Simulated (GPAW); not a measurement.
# H/Rh(111): work function by functional and basis

Aim: the work function of both faces of H/Rh(111), and its spread over functionals and bases.

Main program and level: GPAW 26.7.0; GPAW, PAW setups; slab in vacuum, relaxation, in the first sound run; inputs show where later runs differ.

### Step 1. The structure

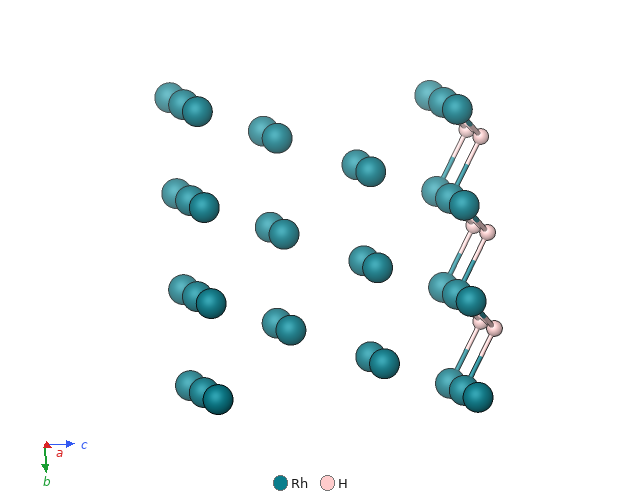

The cell as given, from the side, with the c axis across the page (rhodium blue, hydrogen pink). 2×3×1 cells are drawn. Bonds to atoms that aren't drawn are left out. Some periodic images of atoms are drawn too.

The cell holds 5 atoms: 4 Rh and 1 H. Its edges and angles: a = 2.687 Å, b = 2.687 Å, c = 25.347 Å, α = 90.0°, β = 90.0°, γ = 60.0°. Vacuum lies along c.

As a file:

```cif
data_structure
_symmetry_space_group_name_H-M 'P 1'
_symmetry_Int_Tables_number 1
_cell_length_a 2.6870
_cell_length_b 2.6870
_cell_length_c 25.3475
_cell_angle_alpha 90.000
_cell_angle_beta 90.000
_cell_angle_gamma 60.000
_cell_volume 158.49
loop_
_atom_site_label
_atom_site_type_symbol
_atom_site_fract_x
_atom_site_fract_y
_atom_site_fract_z
_atom_site_occupancy
Rh1 Rh 0.00000 0.00000 0.35507 1
Rh2 Rh 0.33333 0.33333 0.44162 1
Rh3 Rh 0.66667 0.66667 0.52817 1
Rh4 Rh 0.00000 0.00000 0.61473 1
H5 H 0.33333 0.33333 0.64493 1
```

### Step 2. Relaxation

Forces are removed first; all later runs use this geometry. The lowest 2 atoms are held at bulk positions and keep their forces.

File run.py:

```python
import json
import numpy as np
from ase import Atoms
from ase.constraints import FixAtoms
from ase.optimize import BFGS
from gpaw import GPAW, PW

slab = Atoms(
    ['Rh', 'Rh', 'Rh', 'Rh', 'H'],
    positions=[
        [0.00000, 0.00000, 9.00000],
        [1.34350, 0.77567, 11.19393],
        [2.68701, 1.55134, 13.38786],
        [0.00000, 0.00000, 15.58179],
        [1.34350, 0.77567, 16.34745]],
    cell=[[2.68701, 0.0, 0.0], [1.3435, 2.32702, 0.0], [0.0, 0.0, 25.34745]],
    pbc=[True, True, False])

slab.calc = GPAW(mode=PW(500), xc='PBE', kpts={'size': (13, 13, 1), 'gamma': True},
                 occupations={'name': 'fermi-dirac', 'width': 0.1}, nbands='160%',
                 convergence={'density': 1e-05}, maxiter=200,
                 poissonsolver={'dipolelayer': 'xy'},
                 symmetry={'tolerance': 1e-3, 'extra_ids': [1, 1, 0, 0, 0]}, txt='slab.txt')
result = {}
slab.set_constraint(FixAtoms([0, 1]))
path = []
opt = BFGS(slab, maxstep=0.2)
opt.attach(lambda: path.append((slab.get_potential_energy(), slab.positions.tolist(), slab.get_forces().tolist())))
result['relaxed'] = bool(opt.run(fmax=0.03, steps=40))
result['path'] = path
energy = slab.get_potential_energy()
fermi = slab.calc.get_fermi_level()
v = slab.calc.get_electrostatic_potential().mean((0, 1)) - fermi
n = slab.calc.get_pseudo_density().mean((0, 1))
L = slab.cell[2, 2]
z = np.arange(len(v)) * L / len(v)
low, high = slab.positions[:, 2].min(), slab.positions[:, 2].max()
below, above = np.interp([low - 6.8, high + 6.8], z, v)
slopes = [np.interp(x, z, np.gradient(v, z)) for x in (low - 6.8, high + 6.8)]
eps = np.array([[slab.calc.get_eigenvalues(k, s) for k in range(len(slab.calc.get_ibz_k_points()))]
                for s in range(slab.calc.get_number_of_spins())]) - fermi
top, bottom = eps[eps < 0].max(), eps[eps > 0].min()
dipole = slab.get_dipole_moment()[2]
print(f'energy {energy:.4f} eV, Fermi level {fermi:.4f} eV, dipole {dipole:.5f} e A')
print(f'potential 6.8 A off the faces, from the Fermi level: lower {below:.4f} eV, upper {above:.4f} eV')
print(f'slope of the potential there: lower {slopes[0]:.5f}, upper {slopes[1]:.5f} eV/A')
print(f'nearest levels on the mesh: {top:.4f} and {bottom:.4f} eV')
print('magnetic moment', round(slab.get_magnetic_moment(), 3))
result.update(energy=energy, fermi=fermi, dipole=dipole, below=below, above=above, slopes=slopes, edges=[top, bottom],
              z=z.tolist(), v=v.tolist(), n=n.tolist(), positions=slab.positions.tolist(),
              forces=slab.get_forces(apply_constraint=False).tolist(), moments=slab.get_magnetic_moments().tolist())
json.dump(result, open('result.json', 'w'))
```

The run is started by

```sh
$ OMP_NUM_THREADS=1 OPENBLAS_NUM_THREADS=1 python run.py
```

The log of the run:

```text
Step          Energy          fmax
BFGS:    0      -31.458846        1.211368
BFGS:    1      -31.486956        1.089125
BFGS:    2      -31.577557        0.430938
BFGS:    3      -31.580522        0.333723
BFGS:    4      -31.588071        0.288396
BFGS:    5      -31.598630        0.329014
BFGS:    6      -31.609482        0.253771
BFGS:    7      -31.615659        0.262818
BFGS:    8      -31.618188        0.213130
BFGS:    9      -31.619659        0.120825
BFGS:   10      -31.620261        0.032603
BFGS:   11      -31.620368        0.012256
energy -31.5096 eV, Fermi level 0.8670 eV, dipole -0.00003 e A
potential 6.8 A off the faces, from the Fermi level: lower 5.1464 eV, upper 5.1373 eV
slope of the potential there: lower 0.00006, upper -0.00004 eV/A
nearest levels on the mesh: -0.0024 and 0.0401 eV
magnetic moment 0.0
```

Elapsed: 25 min, on 1 thread of Arm Neoverse V2, shared host; peak memory 0.26 GiB.

Relaxation path:

```csv
step,energy less that of the first step (eV),largest force (eV/Å)
1,0.0000,1.2114
2,-0.0286,1.0891
3,-0.1234,0.4309
4,-0.1260,0.3337
5,-0.1329,0.2884
6,-0.1428,0.3290
7,-0.1531,0.2538
8,-0.1589,0.2628
9,-0.1611,0.2131
10,-0.1621,0.1208
11,-0.1623,0.0326
12,-0.1622,0.0123
```

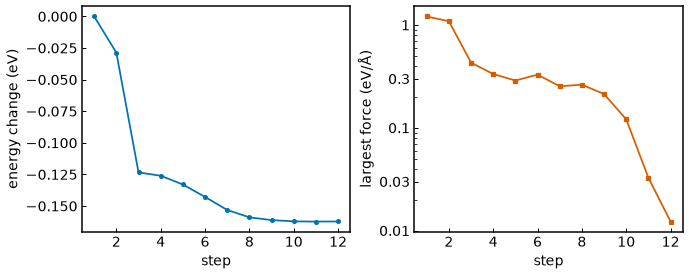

Energy and largest force along the relaxation.

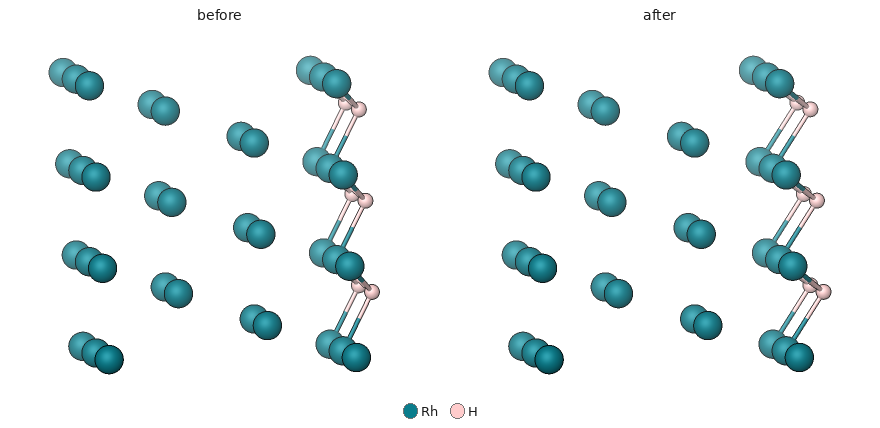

The structure before and after the relaxation, drawn at the same scale. Bonds to atoms that aren't drawn are left out.

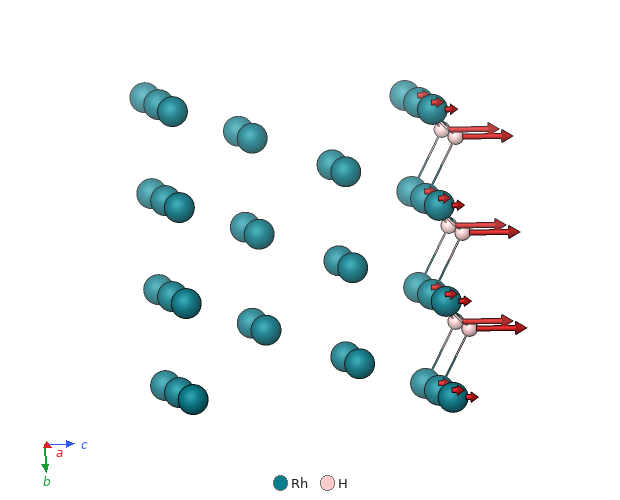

Displacements in the relaxation, exaggerated; the longest in the cell stands for 0.31 Å. Bonds to atoms that aren't drawn are left out. 2×3×1 cells are drawn. Some periodic images of atoms are drawn too.

The atoms that moved most (Å):

```
atom     dx     dy     dz  length
  H5  0.000  0.000  0.306   0.306
 Rh4  0.000  0.000  0.079   0.079
 Rh3  0.000  0.000  0.011   0.011
```

Final coordinates:

```cif
data_structure
_symmetry_space_group_name_H-M 'P 1'
_symmetry_Int_Tables_number 1
_cell_length_a 2.6870
_cell_length_b 2.6870
_cell_length_c 25.3475
_cell_angle_alpha 90.000
_cell_angle_beta 90.000
_cell_angle_gamma 60.000
_cell_volume 158.49
loop_
_atom_site_label
_atom_site_type_symbol
_atom_site_fract_x
_atom_site_fract_y
_atom_site_fract_z
_atom_site_occupancy
Rh1 Rh 0.00000 0.00000 0.35507 1
Rh2 Rh 0.33333 0.33333 0.44162 1
Rh3 Rh 0.66667 0.66667 0.52861 1
Rh4 Rh 0.00000 0.00000 0.61786 1
H5 H 0.33333 0.33333 0.65702 1
```

This step gave:

```
dipole along the normal                    : -3.50e-5 e·Å
levels nearest the Fermi level on the mesh : -0.002398, 0.04013 eV from the Fermi level
upper work function                        : 5.137 eV
lower work function                        : 5.146 eV
```

The electrostatic potential energy of an electron (without an applied field's), less the Fermi level, planar mean oscillates, so the rows of the table below give means over windows of 2 Å about each position, cut where the curve ends. Its maxima inside the range that stand out by 2 % of the span (Å: eV): 10.0: -0.664, 12.3: -0.721, 14.6: -0.0992. Its minima: 9.0: -25.8, 11.2: -26.2, 13.4: -26.1, 15.7: -26.3.

Electrostatic potential energy of an electron (without an applied field's), less the Fermi level, planar mean against z; means over each step:

```csv
z (Å),"electrostatic potential energy of an electron (without an applied field's), less the Fermi level, planar mean (eV)"
0,5.15
2,5.15
4,5.15
6,5.09
8,-4.31
10,-10.4
12,-11.0
14,-11.3
16,-12.8
18,4.57
20,5.14
22,5.14
24,5.14
```

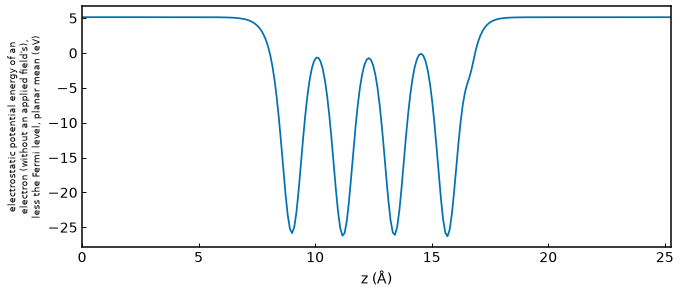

Electrostatic potential energy of an electron (without an applied field's), less the Fermi level, planar mean, plotted against z.

The pseudo valence density, planar mean oscillates, so the rows of the table below give means over windows of 2.25 Å about each position, cut where the curve ends. Its maxima inside the range that stand out by 2 % of the span (Å: e/Å³): 9.0: 2.59, 11.3: 2.53, 13.3: 2.54, 15.6: 2.51. Its minima: 10.1: 0.325, 12.2: 0.326, 14.5: 0.296.

Pseudo valence density, planar mean against z; means over each step:

```csv
z (Å),"pseudo valence density, planar mean (e/Å³)"
3.38,2.8e-6
5.62,0.00106
7.88,0.534
10.12,1.13
12.38,1.11
14.62,1.05
16.88,0.505
19.12,0.00127
21.38,0
```

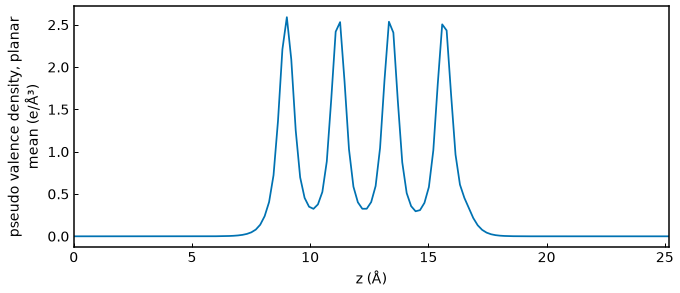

Pseudo valence density, planar mean against z.

The relaxation lowered the energy of the cell by 0.162 eV (energies extrapolated to zero smearing; the optimiser's log prints free energies). The largest force left on a free atom is 0.012 eV/Å.

### Step 3. The slab's potential

The work function is the vacuum plateau of the electrostatic potential less the Fermi level; a dipole layer lets the two faces have plateaus of their own.

This step: GPAW, PAW setups; slab in vacuum (GPAW 26.7.0).

Changes to run.py since step 2:

```diff
@@ -3,4 +3,2 @@
 from ase import Atoms
-from ase.constraints import FixAtoms
-from ase.optimize import BFGS
 from gpaw import GPAW, PW
@@ -12,5 +10,5 @@
         [1.34350, 0.77567, 11.19393],
-        [2.68701, 1.55134, 13.38786],
-        [0.00000, 0.00000, 15.58179],
-        [1.34350, 0.77567, 16.34745]],
+        [2.68701, 1.55134, 13.39897],
+        [-0.00000, -0.00000, 15.66122],
+        [1.34350, 0.77567, 16.65386]],
     cell=[[2.68701, 0.0, 0.0], [1.3435, 2.32702, 0.0], [0.0, 0.0, 25.34745]],
@@ -22,10 +20,4 @@
                  poissonsolver={'dipolelayer': 'xy'},
-                 symmetry={'tolerance': 1e-3, 'extra_ids': [1, 1, 0, 0, 0]}, txt='slab.txt')
+                 symmetry={'tolerance': 1e-3}, txt='slab.txt')
 result = {}
-slab.set_constraint(FixAtoms([0, 1]))
-path = []
-opt = BFGS(slab, maxstep=0.2)
-opt.attach(lambda: path.append((slab.get_potential_energy(), slab.positions.tolist(), slab.get_forces().tolist())))
-result['relaxed'] = bool(opt.run(fmax=0.03, steps=40))
-result['path'] = path
 energy = slab.get_potential_energy()
```

The log of the run:

```text
energy -31.5096 eV, Fermi level 0.8668 eV, dipole 0.00003 e A
potential 6.8 A off the faces, from the Fermi level: lower 5.1468 eV, upper 5.1376 eV
slope of the potential there: lower 0.00003, upper -0.00001 eV/A
nearest levels on the mesh: -0.0024 and 0.0401 eV
magnetic moment 0.0
```

The job ended after 3.5 min (1 thread; peak memory 0.25 GiB).

Numbers from this step:

```yaml
dipole_along_the_normal: 3.10e-5 e·Å
levels_nearest_the_fermi_level_on_the_mesh: -0.002383, 0.04015 eV from the Fermi level
upper_work_function: 5.138 eV
lower_work_function: 5.147 eV
```

The electrostatic potential energy of an electron (without an applied field's), less the Fermi level, planar mean oscillates, so the rows of the table below give means over windows of 1 Å about each position, cut where the curve ends. Its maxima inside the range that stand out by 2 % of the span (Å: eV): 10.0: -0.664, 12.3: -0.721, 14.6: -0.0992. Its minima: 9.0: -25.8, 11.2: -26.2, 13.4: -26.1, 15.7: -26.3.

The electrostatic potential energy of an electron (without an applied field's), less the Fermi level, planar mean by z; means over each step:

```
z (Å)  electrostatic potential energy of an electron (without an applied field's), less the Fermi level, planar mean (eV)
    0                                                                                                                5.15
    1                                                                                                                5.15
    2                                                                                                                5.15
    3                                                                                                                5.15
    4                                                                                                                5.15
    5                                                                                                                5.14
    6                                                                                                                5.12
    7                                                                                                                4.74
    8                                                                                                              -0.838
    9                                                                                                               -20.1
   10                                                                                                               -3.51
   11                                                                                                               -19.2
   12                                                                                                               -6.03
   13                                                                                                               -15.3
   14                                                                                                               -10.2
   15                                                                                                               -8.63
   16                                                                                                               -17.2
   17                                                                                                               0.874
   18                                                                                                                4.90
   19                                                                                                                5.13
   20                                                                                                                5.14
   21                                                                                                                5.14
   22                                                                                                                5.14
   23                                                                                                                5.14
   24                                                                                                                5.14
   25                                                                                                                5.14
```

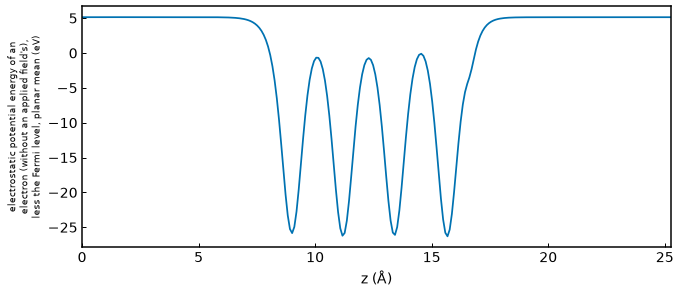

Electrostatic potential energy of an electron (without an applied field's), less the Fermi level, planar mean against z.

The pseudo valence density, planar mean oscillates, so the rows of the table below give means over windows of 2.25 Å about each position, cut where the curve ends. Its maxima inside the range that stand out by 2 % of the span (Å: e/Å³): 9.0: 2.59, 11.3: 2.53, 13.3: 2.54, 15.6: 2.51. Its minima: 10.1: 0.325, 12.2: 0.326, 14.5: 0.296.

The pseudo valence density, planar mean by z; means over each step:

| z (Å) | pseudo valence density, planar mean (e/Å³) |
| --- | --- |
| 3.38 | 2.9e-6 |
| 5.62 | 0.00106 |
| 7.88 | 0.534 |
| 10.12 | 1.13 |
| 12.38 | 1.11 |
| 14.62 | 1.05 |
| 16.88 | 0.505 |
| 19.12 | 0.00127 |
| 21.38 | 0 |

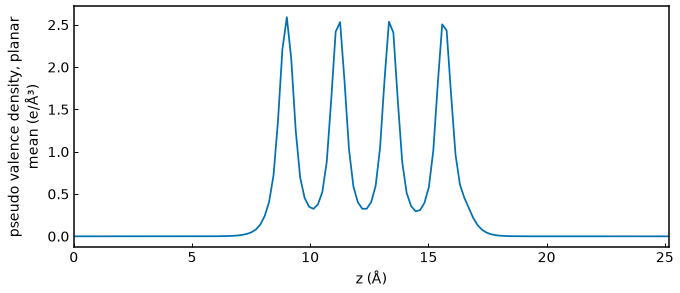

Pseudo valence density, planar mean against z.

Force by atom:

```csv
atom,x (eV/Å),y (eV/Å),z (eV/Å),size
Rh1,0.0000,0.0000,0.0556,0.0556
Rh2,0.0000,0.0000,-0.0612,0.0612
Rh3,0.0000,0.0000,0.0019,0.0019
Rh4,0.0000,0.0000,0.0125,0.0125
H5,0.0000,0.0000,-0.0090,0.0090
```

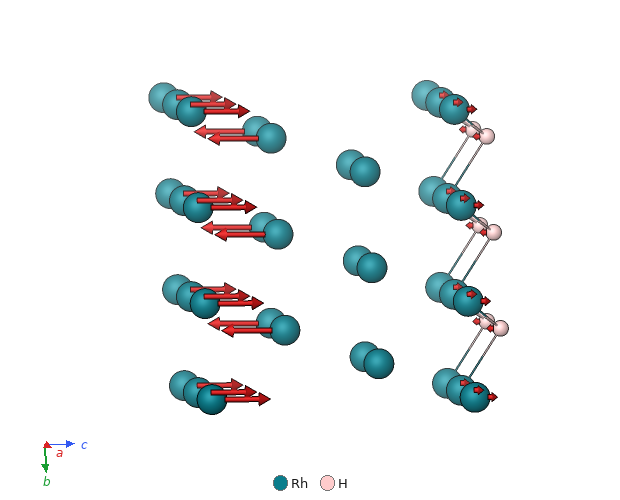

Force as arrows, the longest 0.0612 eV/Å. Bonds to atoms that aren't drawn are left out. 2×3×1 cells are drawn. Some periodic images of atoms are drawn too.

The potential is flat to 3.4e-5 eV/Å where it is read, so the vacuum is wide enough.

### Step 4. Self-consistent run: xc = "revPBE"

The same geometry under revPBE, to see how far the functional moves the levels against the vacuum.

Changes to run.py since step 3:

```diff
@@ -16,3 +16,3 @@
 
-slab.calc = GPAW(mode=PW(500), xc='PBE', kpts={'size': (13, 13, 1), 'gamma': True},
+slab.calc = GPAW(mode=PW(500), xc='revPBE', kpts={'size': (13, 13, 1), 'gamma': True},
                  occupations={'name': 'fermi-dirac', 'width': 0.1}, nbands='160%',
```

The log of the run:

```text
energy -29.4157 eV, Fermi level 0.9649 eV, dipole -0.00152 e A
potential 6.8 A off the faces, from the Fermi level: lower 4.9968 eV, upper 5.0325 eV
slope of the potential there: lower 0.00008, upper -0.00004 eV/A
nearest levels on the mesh: -0.0254 and 0.0042 eV
magnetic moment 0.0
```

Run time: 2.5 min. Hardware: 1 thread; peak memory 0.25 GiB.

Numbers from this step:

* dipole along the normal: -0.001518 e·Å
* levels nearest the Fermi level on the mesh: -0.02544, 0.004189 eV from the Fermi level
* upper work function: 5.032 eV
* lower work function: 4.997 eV

The electrostatic potential energy of an electron (without an applied field's), less the Fermi level, planar mean oscillates, so the rows of the table below give means over windows of 2 Å about each position, cut where the curve ends. Its maxima inside the range that stand out by 2 % of the span (Å: eV): 10.0: -0.739, 12.3: -0.796, 14.6: -0.173. Its minima: 9.0: -25.9, 11.2: -26.2, 13.4: -26.1, 15.7: -26.3.

Electrostatic potential energy of an electron (without an applied field's), less the Fermi level, planar mean against z; means over each step:

| z (Å) | electrostatic potential energy of an electron (without an applied field's), less the Fermi level, planar mean (eV) |
| --- | --- |
| 0 | 5.00 |
| 2 | 5.00 |
| 4 | 5.00 |
| 6 | 4.94 |
| 8 | -4.40 |
| 10 | -10.5 |
| 12 | -11.0 |
| 14 | -11.4 |
| 16 | -12.8 |
| 18 | 4.48 |
| 20 | 5.03 |
| 22 | 5.03 |
| 24 | 5.03 |

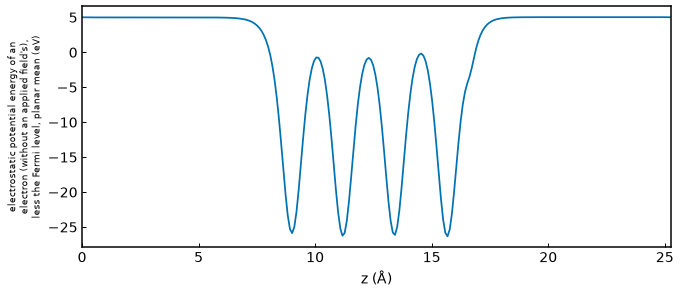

Electrostatic potential energy of an electron (without an applied field's), less the Fermi level, planar mean against z.

The pseudo valence density, planar mean oscillates, so the rows of the table below give means over windows of 2.25 Å about each position, cut where the curve ends. Its maxima inside the range that stand out by 2 % of the span (Å: e/Å³): 9.0: 2.59, 11.3: 2.53, 13.3: 2.54, 15.6: 2.51. Its minima: 10.1: 0.324, 12.2: 0.325, 14.5: 0.295.

Pseudo valence density, planar mean against z; means over each step:

| z (Å) | pseudo valence density, planar mean (e/Å³) |
| --- | --- |
| 3.38 | 2.9e-6 |
| 5.62 | 0.00103 |
| 7.88 | 0.534 |
| 10.12 | 1.13 |
| 12.38 | 1.11 |
| 14.62 | 1.05 |
| 16.88 | 0.505 |
| 19.12 | 0.00123 |
| 21.38 | 0 |

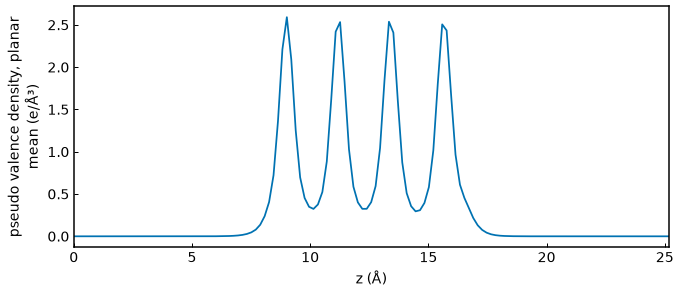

Pseudo valence density, planar mean against z.

Force by atom:

```
atom  x (eV/Å)  y (eV/Å)  z (eV/Å)   size
 Rh1     0.000     0.000    -0.100  0.100
 Rh2     0.000     0.000    -0.055  0.055
 Rh3     0.000     0.000     0.016  0.016
 Rh4     0.000     0.000     0.101  0.101
  H5     0.000     0.000     0.037  0.037
```

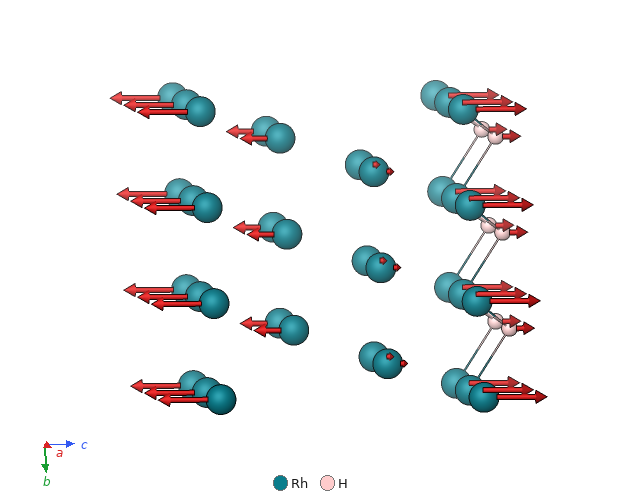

Force as arrows, the longest 0.101 eV/Å. Bonds to atoms that aren't drawn are left out. 2×3×1 cells are drawn. Some periodic images of atoms are drawn too.

The upper face's work function is 5.032 eV, against 5.138 eV in the first plane-wave PBE run at this geometry.

(Continued in part 2 of 2.)

[Logs are printed without paths, hosts, clocks, repeated set-up lines and the standing remarks that a program may print on its own settings, such as how far it seeks lower states.]

[Hosts, paths, dates, database ids (printed as entryN), source tags and the programs' standing remarks are cut or masked in the printed files.]
